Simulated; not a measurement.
**Si₂N: geometry relaxation (part 1 of 3)**

- system: Si₂N (slab, 3 atoms in the cell)
- method: DFT PBE+D3(BJ), scalar-relativistic, plane waves, PAW, spin-polarised

The input holds or restrains some coordinates. Forces given for the steps count only the free coordinates.

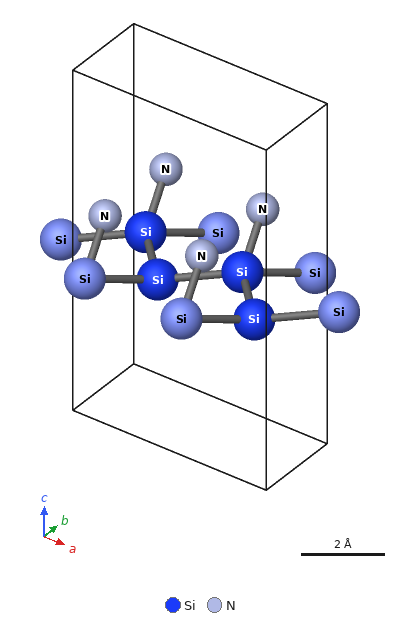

The input geometry (ball-and-stick view of the 2 × 1 repeat of the cell, with the vacuum cut short, seen slightly off an axis; neighbours outside the cell are drawn fainter). An atom can appear more than once, as a periodic image.

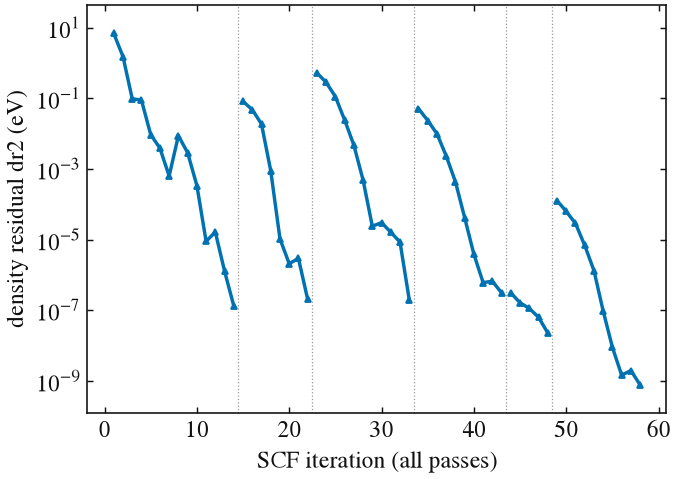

Convergence of the self-consistent field: density residual dr2 against the SCF iteration. The dotted lines part the SCF passes of the relaxation: geometry steps, rejected trials and re-solves on a re-selected basis. The 6 passes take 5 to 14 iterations each, 58 in all.

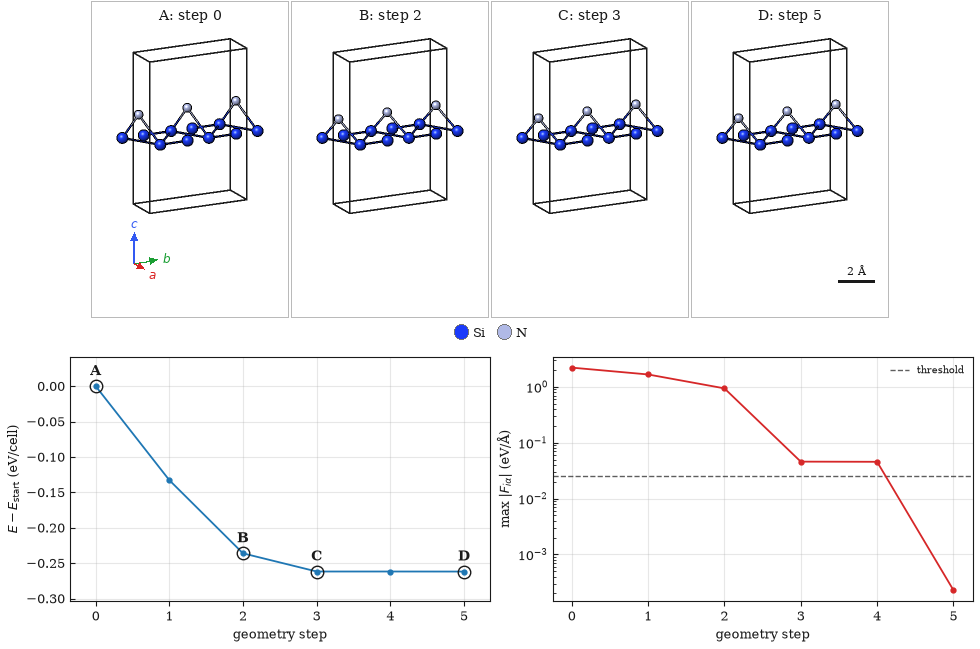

Frames of the restrained relaxation (ball-and-stick view of the 1 × 2 repeat of the cell, with the vacuum cut short, with bonded neighbours outside it, seen slightly off an axis) above the curves, on which the letters mark them (the first geometry is step 0 here and step 1 in the log).

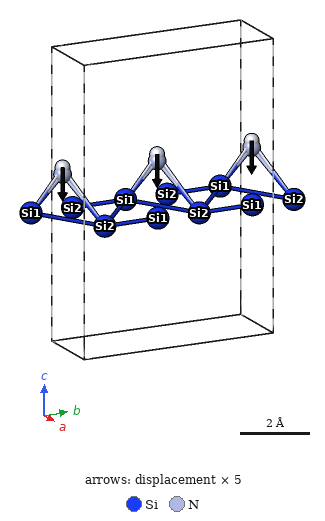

Start (faint) and end (solid) with the displacements as black arrows, magnified 5 times (ball-and-stick view of the 1 × 2 repeat of the cell, with the vacuum cut short, with bonded neighbours outside it, seen slightly off an axis). Over 5 geometry steps the energy falls by 0.262 eV per cell of the calculation. Largest force component: 2.2 eV/Å at the start, 0.00023 eV/Å at the end. N3 moves most: 0.20 Å. Si stays in place. The cell doesn't change. Among the contacts that change: Si2–N3 2.114 → 1.956 Å, Si1–N3 1.762 → 1.629 Å. Among the angles that change: Si1–N3–Si2 71.1° → 78.0°, Si2–Si1–N3 61.7° → 57.4°, Si2–Si1–N3 139.4° → 142.7°. (Atoms are counted from 1 in the order of the input.)

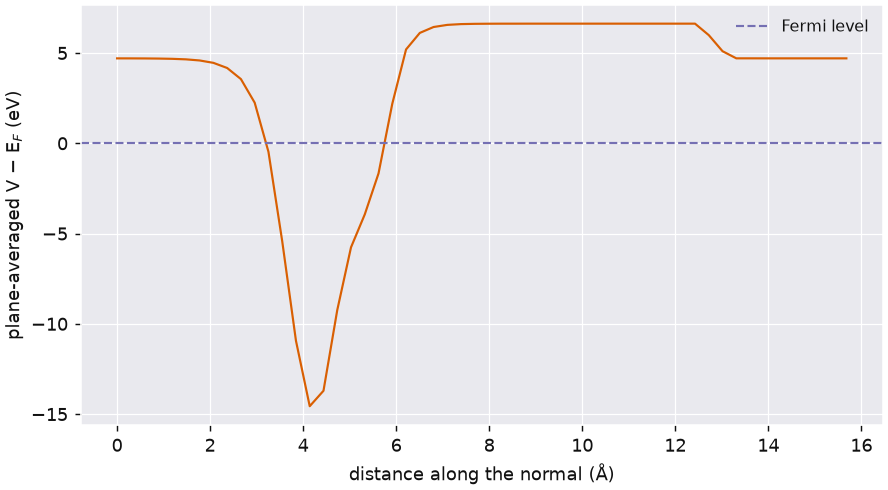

Plane average of the electrostatic potential energy of an electron across the cell, from the Fermi level. The vacuum level lies 6.63 eV above the Fermi level on the upper side and 4.70 eV on the lower.

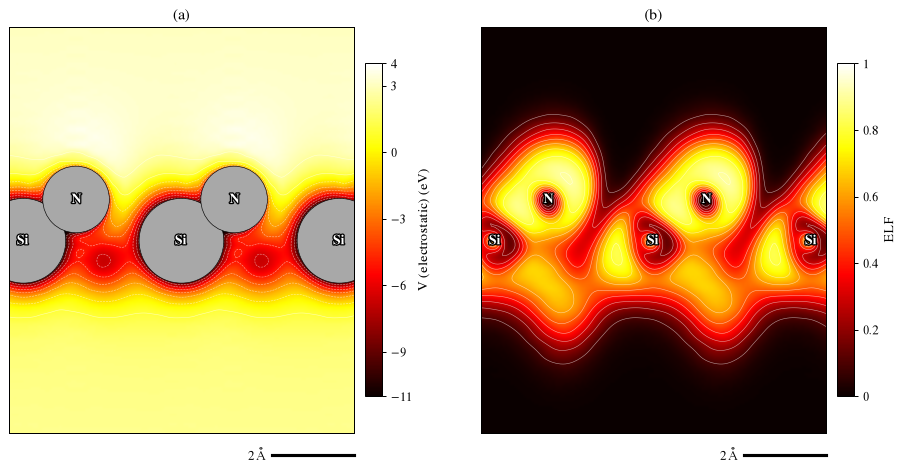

(a) electrostatic potential (local pseudopotential plus Hartree) felt by an electron; (b) ELF on the (100) plane of the calculation cell, a cut from vacuum to vacuum. Grey discs, where drawn, cover atomic cores. The section cuts through Si and N sites. Core electrons are frozen (PAW), so the fields are smoothed inside the atomic spheres.

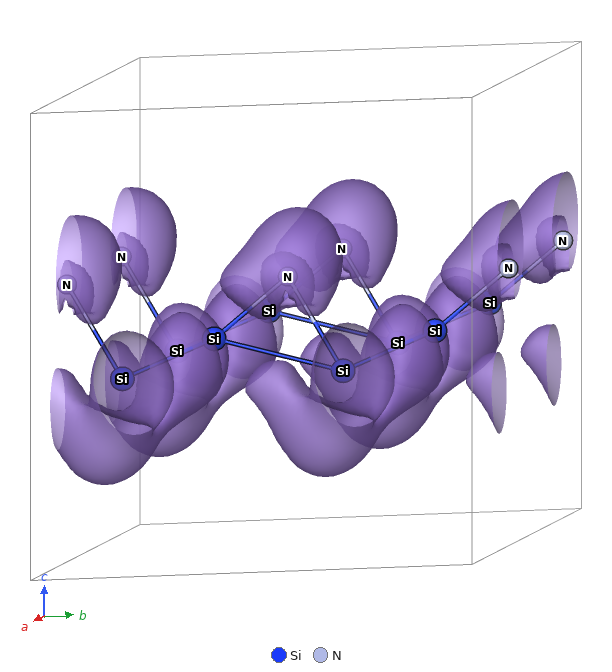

Isosurface of the ELF at 0.75 (purple), seen slightly off an axis. Core shells and regions of very low density are left out. Sticks mark near contacts.

The input that produced these results follows, with the program's output.

The input:
```yaml
crystal:
  lattice:
    - [3.8472023606, 0.0, 0.0]
    - [-1.9236011803, 3.3317749778, 0.0]
    - [0.0, 0.0, 15.972348569]
  atoms:
    - { symbol: Si, position: [0.3333333333, 0.6666666667, 0.2800056954] }
    - { symbol: Si, position: [0.6666666667, 0.3333333333, 0.2504328016] }
    - { symbol: "N", position: [0.3333333333, 1.0, 0.3556643044], spin: 3.0 }
basis:
  ecutwfc: 420
kpoints:
  mp_grid: { grid: [9, 9, 1] }
hamiltonian:
  xc: pbe
  dispersion: d3bj
scf:
  occupations: { method: gaussian, width: 0.1 }
output:
  forces: true
  eigenvalues: true
  populations: true
  write_density: true
  write_potential: true
  elf: true
  volumetric_format: npy
magnetization:
  spin_polarized: true
relax:
  adjacent_minimum: "off"
  f_tol: 0.025
  max_steps: 16
  constraints: [{ sites: [0, 1] }, { sites: [2], fix: xy }]
efield:
  axis: 3
  dipole_correction: true
  ramp_width: 0.04
```

Run as:
```bash
dft run input.yaml --threads 1 --pin off --max-ram 3072MiB --backend cpu --events-out ev --progress --plain --runs-dir out
```

The program's output:
```
Engine: dft, aarch64-unknown-linux-gnu
Pseudopotentials: kind: paw
Pseudopotential: Si, paw, valence charge 4, recommended cutoff 420 eV (normal), Si.paw
Pseudopotential: N, paw, valence charge 5, recommended cutoff 420 eV (normal), N.paw
Functional definition: PBE
  parameter kappa = 0.804
  parameter beta = 0.06672455060314922
  exchange = pbe_x(kappa = kappa, mu = beta*pi^2/3)
  correlation = pbe_c(beta = beta)
Crystal: 3 atoms, lattice volume = 204.734 Å³
Basis set: ecut = 420 eV, 3989 PW (Γ), exchange–correlation on 54×54×216 points (8 copies of the dense FFT grid, shifted against one another)
Bands: 12, of which v1, the nominal top of the filled ones, is band 7 counted from 1 (6 counted from 0)
Symmetry: 1 space group operations
k-points: 41 of 81 (time reversal used)
Non-local potential: Si, projectors of the file, l = 0: 2, l = 1: 2, l = 2: 2
Non-local potential: N, projectors of the file, l = 0: 2, l = 1: 2, l = 2: 1
PAW form: soft (Blöchl's): semilocal exchange-correlation on the pseudo side does not see the compensation charge
PAW one-centre angular grid: Si, 110 points (default); XC on 64 Gauss nodes
PAW one-centre angular grid: N, 110 points (default); XC on 64 Gauss nodes
Initial density: superposition of atomic densities (neutral atoms: chi_scale 0, normalization atom)
Starting moments: Σ|m| = 3 μB on 1 of 3 sites
Initial wavefunctions: pseudopotential atomic-orbital guess
Functional: x = pbe(κ = 0.804, μ = 0.2195149727645171), c = pbe(β = 0.06672455060314922)
SCF iter   1: F=—  HF=-1652.277036 eV  |F-HF|=—  |Δ(HF+E_count)|=         —  Δρ=5.04e-2 (↑1.97e-2 ↓5.04e-2)  dr2=6.88e0  dr2_m=1.92e0  M=1.000 μB ∫|m|=1.390 μB  β_m=0.30  ethr=3.10e-3  p=-0.000 e·Å  D=-3.73e-9 V/Å  ΔV_dip=0.00 eV  dr2_dipole=7.15e-1  V_vac-E_F(+/−)=7.30/7.30 eV  ⟨swp⟩=9.1  Hψ=9141  notcnv=0
efield: sawtooth ramp at fractional position 0.7830 (placed from the atoms, in the widest stretch of the axis that holds none; the zero of the levels goes with the place), width 0.0400; the density the first Hamiltonian is built on has a dipole p = -0.000 e·Å; the dipole correction subtracts the counter field D = -3.73e-9 V/Å, which shifts the + side's vacuum level by +0.00 eV against the − side's; the planar-averaged density in the ramp window peaks in size at 3.9e-8 e/Å³
preconditioner: auto → LDOS  [metal: Δε(μ)=0.021 eV  Ē_g=9.897 eV  σ=0.100 eV  W_gap=0.12  n_scr=8 (ndim 8)  ℏωp=9.0 eV  f_vac=0.633  D(μ)=0.43/eV (n_scr^D=2)]
spin=Collinear: LDOS preconditioning applied to the charge; magnetization (m = ρ↑ − ρ↓) channel mixes plain (no charge-response kernel on spin).
SCF iter   2: F=—  HF=-1652.178015 eV  |F-HF|=—  |Δ(HF+E_count)|=   9.90e-2  Δρ=3.11e-2 (↑1.70e-2 ↓3.11e-2)  dr2=1.52e0  dr2_m=9.46e-1  M=1.000 μB ∫|m|=1.337 μB  β_m=0.30  ethr=3.10e-3  p=-0.107 e·Å  D=-9.46e-2 V/Å  ΔV_dip=1.51 eV  dr2_dipole=1.01e-1  V_vac-E_F(+/−)=7.32/5.81 eV  ⟨swp⟩=3.5  Hψ=2754  notcnv=0  defer=100  κ⁻¹=1.0e0(r=1)
SCF iter   3: F=—  HF=-1652.270113 eV  |F-HF|=—  |Δ(HF+E_count)|=   9.21e-2  Δρ=1.74e-2 (↑1.74e-2 ↓1.70e-2)  dr2=9.77e-2  dr2_m=5.23e-1  M=1.000 μB ∫|m|=1.288 μB  β_m=0.30  ethr=3.10e-3  p=-0.167 e·Å  D=-1.47e-1 V/Å  ΔV_dip=2.35 eV  dr2_dipole=4.02e-3  V_vac-E_F(+/−)=7.10/4.75 eV  ⟨swp⟩=3.9  Hψ=2119  notcnv=0  defer=100  κ⁻¹=1.1e-2(r=2)
SCF iter   4: F=—  HF=-1652.446085 eV  |F-HF|=—  |Δ(HF+E_count)|=   1.76e-1  Δρ=1.44e-2 (↑1.22e-2 ↓1.44e-2)  dr2=8.92e-2  dr2_m=3.27e-1  M=1.000 μB ∫|m|=1.220 μB  β_m=0.30  ethr=7.51e-4  p=-0.134 e·Å  D=-1.19e-1 V/Å  ΔV_dip=1.90 eV  dr2_dipole=1.50e-2  V_vac-E_F(+/−)=6.93/5.03 eV  ⟨swp⟩=3.2  Hψ=1973  notcnv=0  defer=101  κ⁻¹=1.8e-3(r=3)
SCF iter   5: F=—  HF=-1652.539121 eV  |F-HF|=—  |Δ(HF+E_count)|=   9.30e-2  Δρ=1.04e-2 (↑1.04e-2 ↓1.02e-2)  dr2=9.44e-3  dr2_m=1.97e-1  M=1.000 μB ∫|m|=1.180 μB  β_m=0.30  ethr=6.86e-4  p=-0.153 e·Å  D=-1.35e-1 V/Å  ΔV_dip=2.16 eV  dr2_dipole=1.07e-3  V_vac-E_F(+/−)=6.99/4.84 eV  ⟨swp⟩=2.2  Hψ=1500  notcnv=0  defer=98  κ⁻¹=3.3e-4(r=4)
SCF iter   6: F=—  HF=-1652.600548 eV  |F-HF|=—  |Δ(HF+E_count)|=   6.14e-2  Δρ=8.26e-3 (↑7.76e-3 ↓8.26e-3)  dr2=3.89e-3  dr2_m=1.20e-1  M=0.999 μB ∫|m|=1.147 μB  β_m=0.30  ethr=7.26e-5  p=-0.158 e·Å  D=-1.39e-1 V/Å  ΔV_dip=2.22 eV  dr2_dipole=6.12e-4  V_vac-E_F(+/−)=7.08/4.85 eV  ⟨swp⟩=2.3  Hψ=1700  notcnv=0  defer=98  κ⁻¹=3.5e-5(r=5)
SCF iter   7: F=—  HF=-1652.636854 eV  |F-HF|=—  |Δ(HF+E_count)|=   3.63e-2  Δρ=6.43e-3 (↑6.27e-3 ↓6.43e-3)  dr2=6.37e-4  dr2_m=7.56e-2  M=0.997 μB ∫|m|=1.120 μB  β_m=1.20  ethr=2.99e-5  p=-0.162 e·Å  D=-1.43e-1 V/Å  ΔV_dip=2.28 eV  dr2_dipole=8.57e-5  V_vac-E_F(+/−)=7.12/4.84 eV  ⟨swp⟩=2.0  Hψ=1442  notcnv=0  defer=98
Mixer restart at iter 7: flushing history
spin-set hold released at iteration 7 (site moments contracting): the magnetisation degrees of freedom join the quasi-Newton model from the next iteration; the mixer history was flushed
SCF iter   8: F=—  HF=-1652.688128 eV  |F-HF|=—  |Δ(HF+E_count)|=   5.13e-2  Δρ=1.85e-3 (↑1.10e-3 ↓1.85e-3)  dr2=8.79e-3  dr2_m=3.73e-3  M=0.967 μB ∫|m|=1.034 μB  β_m=0.35  ethr=4.90e-6  p=-0.163 e·Å  D=-1.44e-1 V/Å  ΔV_dip=2.30 eV  dr2_dipole=1.36e-3  V_vac-E_F(+/−)=7.17/4.88 eV  ⟨swp⟩=3.1  Hψ=2326  notcnv=0  defer=99
density mixer auto → msr1: a metal under ldos (density of states about μ 0.84 of a free-electron gas's, 8 screened modes)
SCF iter   9: F=—  HF=-1652.695429 eV  |F-HF|=—  |Δ(HF+E_count)|=   7.30e-3  Δρ=1.23e-3 (↑8.76e-4 ↓1.23e-3)  dr2=2.90e-3  dr2_m=1.86e-3  M=0.959 μB ∫|m|=1.015 μB  β_m=0.67  ethr=4.90e-6  p=-0.166 e·Å  D=-1.47e-1 V/Å  ΔV_dip=2.35 eV  dr2_dipole=3.54e-4  V_vac-E_F(+/−)=7.20/4.86 eV  ⟨swp⟩=2.0  Hψ=1587  notcnv=0  defer=99
SCF iter  10: F=—  HF=-1652.704769 eV  |F-HF|=—  |Δ(HF+E_count)|=   9.34e-3  Δρ=3.95e-4 (↑2.97e-4 ↓3.95e-4)  dr2=3.42e-4  dr2_m=2.09e-4  M=0.936 μB ∫|m|=0.970 μB  β_m=0.76  ethr=4.90e-6  p=-0.170 e·Å  D=-1.50e-1 V/Å  ΔV_dip=2.39 eV  dr2_dipole=6.27e-5  V_vac-E_F(+/−)=7.24/4.84 eV  ⟨swp⟩=3.8  Hψ=1953  notcnv=0  defer=99
SCF iter  11: F=—  HF=-1652.705218 eV  |F-HF|=—  |Δ(HF+E_count)|=   4.48e-4  Δρ=1.75e-4 (↑1.59e-4 ↓1.75e-4)  dr2=9.04e-6  dr2_m=5.05e-5  M=0.930 μB ∫|m|=0.960 μB  β_m=0.88  ethr=2.63e-6  p=-0.171 e·Å  D=-1.51e-1 V/Å  ΔV_dip=2.42 eV  dr2_dipole=2.74e-7  V_vac-E_F(+/−)=7.25/4.83 eV  ⟨swp⟩=2.0  Hψ=1464  notcnv=0  defer=99
SCF iter  12: F=—  HF=-1652.705325 eV  |F-HF|=—  |Δ(HF+E_count)|=   1.07e-4  Δρ=7.47e-5 (↑4.75e-5 ↓7.47e-5)  dr2=1.65e-5  dr2_m=5.69e-6  M=0.925 μB ∫|m|=0.953 μB  β_m=0.87  ethr=6.95e-8  p=-0.171 e·Å  D=-1.51e-1 V/Å  ΔV_dip=2.41 eV  dr2_dipole=2.01e-6  V_vac-E_F(+/−)=7.24/4.83 eV  ⟨swp⟩=22.7  Hψ=12730  notcnv=0
SCF iter  13: F=—  HF=-1652.705330 eV  |F-HF|=—  |Δ(HF+E_count)|=   5.66e-6  Δρ=1.84e-5 (↑1.65e-5 ↓1.84e-5)  dr2=1.29e-6  dr2_m=4.15e-7  M=0.923 μB ∫|m|=0.951 μB  β_m=0.93  ethr=6.95e-8  p=-0.171 e·Å  D=-1.51e-1 V/Å  ΔV_dip=2.42 eV  dr2_dipole=1.52e-7  V_vac-E_F(+/−)=7.24/4.83 eV  ⟨swp⟩=14.2  Hψ=9099  notcnv=0
SCF iter  14: F=-1652.705331 eV  HF=-1652.705331 eV  |F-HF|=2.05e-8  |Δ(HF+E_count)|=   8.21e-7  Δρ=6.22e-6 (↑4.64e-6 ↓6.22e-6)  dr2=1.33e-7  dr2_m=4.14e-8  M=0.923 μB ∫|m|=0.950 μB  ethr=9.96e-9  p=-0.171 e·Å  D=-1.51e-1 V/Å  ΔV_dip=2.42 eV  dr2_dipole=1.25e-8  V_vac-E_F(+/−)=7.24/4.82 eV  ⟨swp⟩=13.5  Hψ=8067  notcnv=0
SCF 1 converged in 14 iterations: F = -1652.705331 eV  dr2 = 1.33e-7
  greatest PAW one-centre occupation: 0.838 electrons in one spin orbital (limit 2), on the N atom at site 2 (counted from 0), in its partial waves of l = 0
relax step   1: F+E_penalty+E_count = -1652.70533106 eV  Δ(F+E_penalty+E_count) = +0.000e0 eV  max|allowed force component| = 2.216e0 eV/Å  Δτ_max = 0.0000 Å  (14 SCF iters, dr2 threshold 1.56e-5 eV, accepted)
Initial density: handed on by an earlier stage of this run
Starting moments: Σ|m| = 3 μB on 1 of 3 sites; this step starts from the density that it was given
Initial wavefunctions: those handed on with the density
iter 1 solved again at ethr=6.20e-4 eV; its pass at ethr=3.10e-3 eV (dr2=8.06e-2 eV) is discarded
```

Run time: the PBE+D3(BJ) relaxation behind this (3 atoms in its input) needed 6.3 min of wall time on one thread of Arm Neoverse N1, with a peak memory of 0.56 GiB. The host was shared with other jobs. The program was a development build.
